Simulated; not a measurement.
# AuC3N3: one candidate of a structure search, part 2 of 2

Aim: relax a trial structure of AuC3N3 and see where it ends.

DFT PBE, scalar-relativistic, plane waves, PAW. The steps go on from the part before.

## (4) Final relaxation

The end of the coarse run is made exact in the group found at a tolerance of 0.06 Å and reduced to its primitive cell.

Input file input.yaml:

```yaml
crystal:
  lattice:
    - [0.0, 5.6132751211, 5.6132751211]
    - [5.6132751211, 0.0, 5.6132751211]
    - [5.6132751211, 5.6132751211, 0.0]
  atoms:
    - { symbol: C, position: [0.8147340066, 0.1852659934, 0.1852659934] }
    - { symbol: C, position: [0.1852659934, 0.8147340066, 0.1852659934] }
    - { symbol: C, position: [0.1852659934, 0.1852659934, 0.8147340066] }
    - { symbol: C, position: [0.1852659934, 0.8147340066, 0.8147340066] }
    - { symbol: C, position: [0.8147340066, 0.1852659934, 0.8147340066] }
    - { symbol: C, position: [0.8147340066, 0.8147340066, 0.1852659934] }
    - { symbol: Au, position: [0.0, 0.0, 0.0] }
    - { symbol: Au, position: [0.5, 0.5, 0.5] }
    - { symbol: "N", position: [0.7111016886, 0.2888983114, 0.2888983114] }
    - { symbol: "N", position: [0.2888983114, 0.7111016886, 0.2888983114] }
    - { symbol: "N", position: [0.2888983114, 0.2888983114, 0.7111016886] }
    - { symbol: "N", position: [0.2888983114, 0.7111016886, 0.7111016886] }
    - { symbol: "N", position: [0.7111016886, 0.2888983114, 0.7111016886] }
    - { symbol: "N", position: [0.7111016886, 0.7111016886, 0.2888983114] }
basis:
  ecutwfc: 420
kpoints:
  mp_grid: { grid: [4, 4, 4] }
hamiltonian:
  xc: pbe
scf:
  occupations: { method: gaussian, width: 0.02 }
output:
  forces: true
  stress: true
  eigenvalues: true
  write_density: true
  write_potential: true
  elf: true
  volumetric_format: npy
relax:
  adjacent_minimum: "off"
  f_tol: 0.01
  max_steps: 80
  cell: { stress_tol: 0.05 }
```

Started as:

```bash
$ dft run input.yaml --threads 1 --pin off --max-ram 2560MiB --backend cpu --events-out ev --progress --plain --runs-dir out
```

Output:

```text
Warning: RAYON_NUM_THREADS=1 ignored (pool sized by the plan → 1); use --threads N
Engine: dft, x86_64-unknown-linux-gnu
Pseudopotentials: kind: paw
Pseudopotential: C, paw, valence charge 4, recommended cutoff 420 eV (normal), C.paw
Pseudopotential: Au, paw, valence charge 19, recommended cutoff 420 eV (normal), Au.paw
Pseudopotential: N, paw, valence charge 5, recommended cutoff 420 eV (normal), N.paw
Functional definition: PBE
  parameter kappa = 0.804
  parameter beta = 0.06672455060314922
  exchange = pbe_x(kappa = kappa, mu = beta*pi^2/3)
  correlation = pbe_c(beta = beta)
Crystal: 14 atoms, lattice volume = 353.736 Å³
Basis set: ecut = 420 eV, 6855 PW (Γ), exchange–correlation on 108×108×108 points (8 copies of the dense FFT grid, shifted against one another)
Bands: 60, of which v1, the nominal top of the filled ones, is band 46 counted from 1 (45 counted from 0)
Symmetry: 48 space group operations
Space group: Fm-3m (ITA 225), of the structure as read, at distance tolerance 7.1e-5 Å
k-points: 8 of 64
Non-local potential: C, projectors of the file, l = 0: 2, l = 1: 2, l = 2: 1
Non-local potential: Au, projectors of the file, l = 0: 3, l = 1: 2, l = 2: 2, l = 3: 1
Non-local potential: N, projectors of the file, l = 0: 2, l = 1: 2, l = 2: 1
PAW form: soft (Blöchl's): semilocal exchange-correlation on the pseudo side does not see the compensation charge
PAW one-centre angular grid: C, 110 points (default); XC on 64 Gauss nodes
PAW one-centre angular grid: Au, 590 points (default); XC on 64 Gauss nodes
PAW one-centre angular grid: N, 110 points (default); XC on 64 Gauss nodes
Initial density: superposition of atomic densities (neutral atoms: chi_scale 0, normalization atom), corrected by the library's trained network
Initial wavefunctions: pseudopotential atomic-orbital guess
Functional: x = pbe(κ = 0.804, μ = 0.2195149727645171), c = pbe(β = 0.06672455060314922)
SCF iter   1: F=—  HF=-30095.805272 eV  |F-HF|=—  |Δ(HF+E_count)|=         —  Δρ=1.66e-2  dr2=2.30e0  ethr=1.77e-3  ⟨swp⟩=6.6  Hψ=1932  notcnv=0  defer=13
preconditioner: auto → Resta (q_TF=auto, 2.180 Å⁻¹)  ε∞=3.5  [insulator: Δε(μ)=1.287 eV  Ē_g=10.938 eV  σ=0.020 eV  W_gap=1.00  n_scr=58 (ndim 8)  ℏωp=17.2 eV  f_vac=0.431  D(μ)=0.00/eV (n_scr^D=0)  ε∞_Penn≈3.5  vacuum switching on, ρ_ref=8.7e-3 e/Å³]
SCF iter   2: F=—  HF=-30096.457893 eV  |F-HF|=—  |Δ(HF+E_count)|=   6.53e-1  Δρ=6.39e-2  dr2=3.64e1  ethr=1.77e-3  ⟨swp⟩=3.0  Hψ=910  notcnv=0  defer=49  recentre
SCF iter   3: F=—  HF=-30095.681165 eV  |F-HF|=—  |Δ(HF+E_count)|=   7.77e-1  Δρ=1.16e-2  dr2=1.11e0  ethr=1.77e-3  ⟨swp⟩=3.5  Hψ=896  notcnv=0  defer=17
SCF iter   4: F=—  HF=-30095.605715 eV  |F-HF|=—  |Δ(HF+E_count)|=   7.55e-2  Δρ=6.59e-3  dr2=3.14e-1  ethr=1.20e-3  ⟨swp⟩=1.2  Hψ=554  notcnv=0  defer=34
SCF iter   5: F=—  HF=-30095.577086 eV  |F-HF|=—  |Δ(HF+E_count)|=   2.86e-2  Δρ=1.97e-3  dr2=6.99e-3  ethr=3.41e-4  ⟨swp⟩=2.0  Hψ=530  notcnv=0  defer=48
SCF iter   6: F=—  HF=-30095.604736 eV  |F-HF|=—  |Δ(HF+E_count)|=   2.76e-2  Δρ=5.57e-3  dr2=2.79e-1  ethr=7.60e-6  ⟨swp⟩=3.0  Hψ=996  notcnv=0  defer=49
SCF iter   7: F=—  HF=-30095.590302 eV  |F-HF|=—  |Δ(HF+E_count)|=   1.44e-2  Δρ=2.44e-3  dr2=5.31e-2  ethr=7.60e-6  ⟨swp⟩=2.1  Hψ=707  notcnv=0  defer=49
SCF iter   8: F=—  HF=-30095.586091 eV  |F-HF|=—  |Δ(HF+E_count)|=   4.21e-3  Δρ=1.20e-4  dr2=7.08e-5  ethr=7.60e-6  ⟨swp⟩=2.0  Hψ=696  notcnv=0  defer=49
SCF iter   9: F=—  HF=-30095.586062 eV  |F-HF|=—  |Δ(HF+E_count)|=   2.95e-5  Δρ=1.98e-4  dr2=3.39e-4  ethr=7.69e-8  ⟨swp⟩=2.1  Hψ=845  notcnv=0  defer=48
SCF iter  10: F=—  HF=-30095.586037 eV  |F-HF|=—  |Δ(HF+E_count)|=   2.47e-5  Δρ=4.89e-5  dr2=1.94e-5  ethr=7.69e-8  ⟨swp⟩=1.9  Hψ=461  notcnv=0  defer=48
SCF iter  11: F=—  HF=-30095.586036 eV  |F-HF|=—  |Δ(HF+E_count)|=   1.19e-6  Δρ=1.36e-5  dr2=1.60e-6  ethr=2.11e-8  ⟨swp⟩=2.1  Hψ=638  notcnv=0  defer=48
SCF iter  12: F=—  HF=-30095.586036 eV  |F-HF|=—  |Δ(HF+E_count)|=   1.27e-7  Δρ=5.81e-6  dr2=2.75e-7  ethr=1.74e-9  ⟨swp⟩=2.0  Hψ=440  notcnv=0  defer=48
SCF iter  13: F=-30095.586036 eV  HF=-30095.586036 eV  |F-HF|=4.65e-8  |Δ(HF+E_count)|=   2.90e-8  Δρ=2.48e-6  dr2=4.94e-8  ethr=1.09e-10  ⟨swp⟩=17.0  Hψ=3456  notcnv=0
SCF 1 converged in 13 iterations: F = -30095.586036 eV  dr2 = 4.94e-8
relax step   1: F+E_penalty+E_count = -30095.58603583 eV  Δ(F+E_penalty+E_count) = +0.000e0 eV  max|allowed force component| = 3.289e-2 eV/Å  Δτ_max = 0.0000 Å  P = +0.105 GPa  Ω = 353.736 Å³  (13 SCF iters, dr2 threshold 1.00e-7 eV, accepted)
[... 15 lines left out ...]
relax step   2: F+E_penalty+E_count = -30095.58456391 eV  Δ(F+E_penalty+E_count) = +1.472e-3 eV  max|allowed force component| = 8.945e-3 eV/Å  Δτ_max = 0.0034 Å  P = -0.015 GPa  Ω = 355.121 Å³  energy of the carried Pulay correction = -2.204e-3 eV  (8 SCF iters, dr2 threshold 6.76e-8 eV, accepted)
[... 10 lines left out ...]
relax step   3: F+E_penalty+E_count = -30095.58671282 eV  Δ(F+E_penalty+E_count) = -2.149e-3 eV  max|allowed force component| = 9.084e-3 eV/Å  Δτ_max = 0.0000 Å  P = -0.005 GPa  Ω = 355.121 Å³  stress off target by 5.25e-3 GPa  SCF on the basis re-selected at this cell (its energy is not comparable with the rows above)  (6 SCF iters)
basis re-selected at this cell: Δ(F+E_penalty+E_count) = -2.149e-3 eV, ΔP = +0.009 GPa vs the last step (what re-selecting the basis moved, of the pressure what is left beyond the Pulay correction that the steps carried, after the strain that the cell walked since its last selection, with what the two solves' SCF thresholds leave and, on support functions, any second-order correction that the steps lacked; it is no measure of the basis error at this ecutwfc). This SCF's stress stands 5.25e-3 GPa from its target on what of the cell is left free (relax.cell.stress_tol is 5.00e-2 GPa) and its largest allowed force component is 9.08e-3 eV/Å (relax.f_tol is 1.00e-2 eV/Å): within both
WARN: The output density's exchange-correlation potential varies sharply where the density is thin. Do not read a vacuum level from v_tot or v_xc, or from such a field of the output density. On a cell that repeats whose density bears no net charge and no dipole along the vacuum's axis use v_es (v_loc + v_h of the components); under efield.dipole_correction with no amplitude use v_es + v_field, which holds any external_charges[].barrier, or the levels of the report's work_function block, which leave it out; under a non-zero efield.amplitude the vacuum is tilted and has no level; on a cell that repeats and bears such a dipole with no correction it is tilted too, and efield.dipole_correction with no amplitude gives each side of its ramp a level where efield: is served; in a cell that repeats whose density bears a net charge (total_charge, or a fill off its count) it is curved and has none; of a slab under crystal.periodic whose density bears no net charge use v_es, which has a level on each side, short of where the two are joined; of another it falls or rises all the way out and has none; of a slab beside external_charges read slab_vacuum_level instead, which it has where they leave it neutral. The grid or the basis barely resolves most such structure, and the values can differ between equally converged runs; as a rule a tighter scf.convergence.dr2_threshold does not remove it. Where the density itself ripples (under the LDA too) a higher basis.ecutwfc lessens it. The files hold the spikes' plane waves up to the density's cutoff. Files: v_tot_of_output_density and the like, and their columns of v_z.tsv (output.write_potential); v_xc_of_output_density and the like, and their columns of v_comp_z.tsv (output.write_potential_components). Measured: with its Gaussian average of σ = 0.25 Å subtracted twice, the exchange-correlation potential is over 0.1 eV at 2068 of the grid points where the equally averaged density (valence and model cores) is under 1e-3 e/Å³, and 1.17 eV at the most among them, at an averaged density of 8.5e-4 e/Å³. The input density's (outcome.potential() and, of a run that writes arrays, v_tot and v_xc) is over 0.1 eV, so measured, at 2044 points of its own thin density, 1.17 eV at the most. See output.write_potential in the manual, Limitations
SCF converged after 6 iterations
Free energy (F): -30095.586713 eV
Harris-Foulkes:  -30095.586713 eV  (|F-HF|=3.64e-11)
Internal energy: -30095.586713 eV  (E = F + TS)
E sigma→0 (E₀):  -30095.586713 eV
Fermi energy:    0.574082 eV
--- Per-component energies (eV) ---
  E_band       = -1628.544346
  E_kinetic    = 2474.085572
  E_local      = -13718.761770  (includes V_loc(G=0)·N_el)
  E_nonlocal   = 600.641325
  E_hartree    = 5607.456809
  E_xc         = -1079.010441
  E_vxc        = -1329.606661  (∫ρ·V_xc dr)
  E_paw        = -20767.601246  (= ΣΔE_a)
  E_vpaw       = -869.819733  (= ΣTr[D̂ρ^β])
  E_aug_tail   = 0.003369  (compensation charges beyond the density's cutoff)
  E_ewald      = -3212.400330
  E_smearing   = -0.000000  (= −TS)
  E_closure    = -0.000000  (closes the sum)
  Σ components = -30095.586713   (vs F -30095.586713, Δ=0.00e0)
--- Forces (eV/Å), atoms counted from 1 ---
  atom   1  C     -0.00543230    -0.00000000    -0.00000000
  atom   2  C     -0.00000000    -0.00543230    -0.00000000
  atom   3  C      0.00000000    -0.00000000    -0.00543230
  atom   4  C      0.00543230     0.00000000     0.00000000
  atom   5  C      0.00000000     0.00543230     0.00000000
  atom   6  C     -0.00000000    -0.00000000     0.00543230
  atom   7  Au    -0.00000000     0.00000000     0.00000000
  atom   8  Au     0.00000000    -0.00000000     0.00000000
  atom   9  N     -0.00908392    -0.00000000    -0.00000000
  atom  10  N     -0.00000000    -0.00908392    -0.00000000
  atom  11  N      0.00000000     0.00000000    -0.00908392
  atom  12  N      0.00908392     0.00000000     0.00000000
  atom  13  N      0.00000000     0.00908392     0.00000000
  atom  14  N     -0.00000000    -0.00000000     0.00908392
  max |Σ_I F_I| component: 1.04e-17 eV/Å
--- Stress (GPa, compression-positive) ---
       -0.005246       0.000000       0.000000
        0.000000      -0.005246      -0.000000
        0.000000      -0.000000      -0.005246
  P = ⅓ Tr σ = -0.0052 GPa (-0.052 kbar)
--- Band table (eV; the first three rows and the last of 8) ---
  k-point 0: bands = ["-109.0720", "-103.4036", "-60.3894", "-60.3894", "-60.3894", "-54.9077", "-54.9077", "-54.9077", "-17.6939", "-17.5634", "-17.5634", "-17.5634", "-17.5433", "-17.5433", "-10.1640", "-9.8268", "-9.8268", "-7.2722", "-7.2722", "-7.2722", "-6.9010", "-6.9010", "-6.9010", "-6.4131", "-5.8443", "-5.8443", "-4.2816", "-4.2816", "-4.2816", "-3.8183", "-3.8183", "-3.8183", "-3.5172", "-3.5172", "-3.5172", "-3.5050", "-3.5050", "-3.5050", "-3.1630", "-3.1630", "-3.1630", "-1.7002", "-1.7002", "-1.7002", "-0.2780", "-0.2780", "1.4540", "1.4540", "3.9868", "3.9868", "3.9868", "4.2333", "4.2333", "4.2333", "4.4803", "4.8159", "4.8159", "4.8159", "5.1161", "6.1310"]
[... 3 lines left out ...]
--- Relaxed structure (2 steps of the walk, 2 accepted, 1 SCFs on fresh bases) ---
  F+E_penalty+E_count = -30095.58671282 eV   max|allowed force component| = 9.084e-3 eV/Å   (the final SCF, on the basis selected at the relaxed cell)
  cell:  # Å, volume = 355.1206 Å³
    - [-5.09537203289559e-35, 5.620590786406543, 5.620590786406543]
    - [5.620590786406543, -7.006136545231436e-35, 5.620590786406543]
    - [5.620590786406543, 5.620590786406543, 6.369215041119488e-36]
  atoms:
    - { symbol: C, position: [0.814894142322352, 0.18510585767764798, 0.18510585767764798] }
    - { symbol: C, position: [0.18510585767764798, 0.814894142322352, 0.18510585767764798] }
    - { symbol: C, position: [0.185105857677648, 0.185105857677648, 0.814894142322352] }
    - { symbol: C, position: [0.1851058576776481, 0.8148941423223519, 0.8148941423223519] }
    - { symbol: C, position: [0.8148941423223519, 0.1851058576776481, 0.8148941423223519] }
    - { symbol: C, position: [0.8148941423223519, 0.8148941423223519, 0.1851058576776481] }
    - { symbol: Au, position: [-5.518561670301101e-20, 1.6555685010903247e-20, 2.2074246681204352e-20] }
    - { symbol: Au, position: [0.5, 0.5, 0.5] }
    - { symbol: N, position: [0.7114019638213629, 0.28859803617863716, 0.2885980361786371] }
    - { symbol: N, position: [0.28859803617863716, 0.7114019638213629, 0.2885980361786371] }
    - { symbol: N, position: [0.28859803617863716, 0.28859803617863716, 0.7114019638213629] }
    - { symbol: N, position: [0.2885980361786372, 0.7114019638213628, 0.7114019638213627] }
    - { symbol: N, position: [0.7114019638213628, 0.2885980361786372, 0.7114019638213627] }
    - { symbol: N, position: [0.7114019638213628, 0.7114019638213628, 0.2885980361786372] }
```

Wall time 20 s (1 thread of Intel Xeon 6975P-C (Granite Rapids), shared host); peak memory 0.64 GiB.

Step by step:

| step | energy from step 1 (eV/cell) | largest force component (eV/Å) | pressure (GPa) | volume (Å³) |
| --- | --- | --- | --- | --- |
| 1 | 0.0000 | 0.0329 | 0.10 | 353.74 |
| 2 | 0.0015 | 0.0089 | -0.01 | 355.12 |
| 3 | -0.0007 | 0.0091 | -0.01 | 355.12 |

Step 1 is the start. Step 3 repeats the geometry before it on a plane-wave basis chosen anew for that cell, so its energy need not be comparable with the rows above.

|  | before | after | change |
| --- | --- | --- | --- |
| a (Å) | 7.938 | 7.949 | +0.1 % |
| b (Å) | 7.938 | 7.949 | +0.1 % |
| c (Å) | 7.938 | 7.949 | +0.1 % |
| volume (Å³/atom) | 25.27 | 25.37 | +0.4 % |
| shortest distance (Å) | 1.163 | 1.163 | 0.0 % |
| space group (0.01 Å) | Fm-3m | Fm-3m | same |

The run keeps the 48 symmetry operations of the start, so it could not have lowered the symmetry.

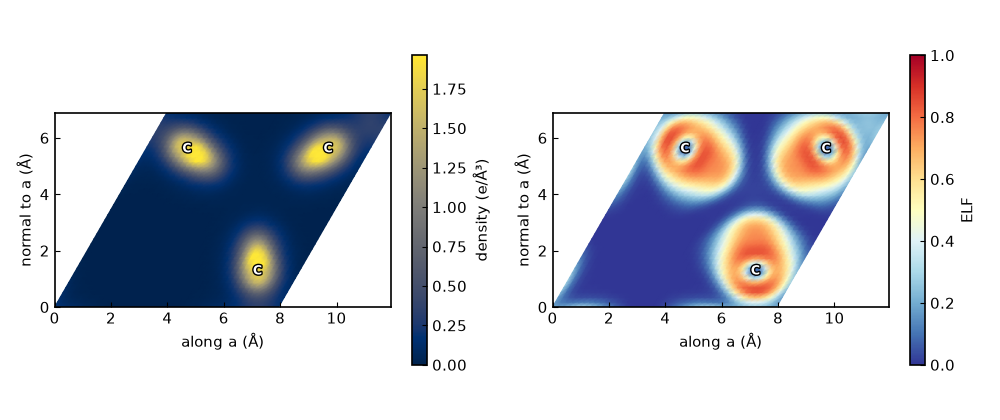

Density (left) and ELF (right) in a lattice plane of the grid's cell (edges 7.95 and 7.95 Å, at 0.185 of the third edge), which holds C. Only atoms in the plane are labelled; the density scale stops at 1.96 e/Å³. Both are smooth fields of the valence electrons: close to the nuclei they are not physical.

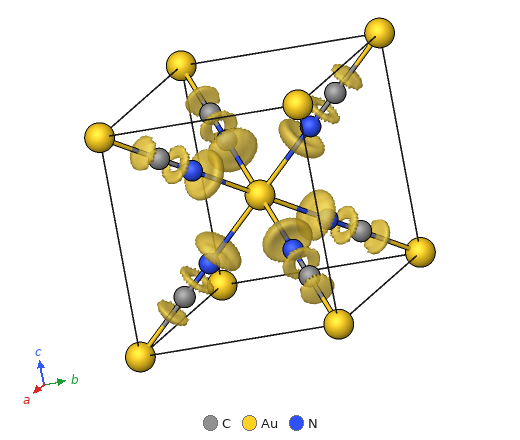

Surface of ELF = 0.84, drawn in one cell.

Outside the cores ELF peaks at 0.91 in the shell around N, 0.7 Å from N; 0.90 on the C–Au line, 0.7 Å from C; 0.85 between the atoms, 0.7 Å from N.

## (5) What came out

The summary covers parts 1 to 2. Changes of volume or cell count from the first structure of part 1.

```
                                                              quantity                                                                         value
                                symmetry at the end (tolerance 0.02 Å)                                                   space group Fm-3m (No. 225)
                                                     conventional cell  a = 11.241 Å, b = 11.241 Å, c = 11.241 Å, α = 90.00°, β = 90.00°, γ = 90.00°
                                                                volume                                                                 25.37 Å³/atom
energy over the elements (uncorrected; H, N, O, F and Cl as molecules)                                                                 +0.92 eV/atom
                                                       gap on the mesh                                                                       0.61 eV
```

The space group Fm-3m (No. 225) is kept, and the volume per atom grows by 34.3 % from the first guess. With a positive formation energy it can't be a ground state. No finished test with a distortion of lower symmetry is shown, so the end may be a saddle point. Spin-orbit coupling is left out, which matters for the bands of Au.
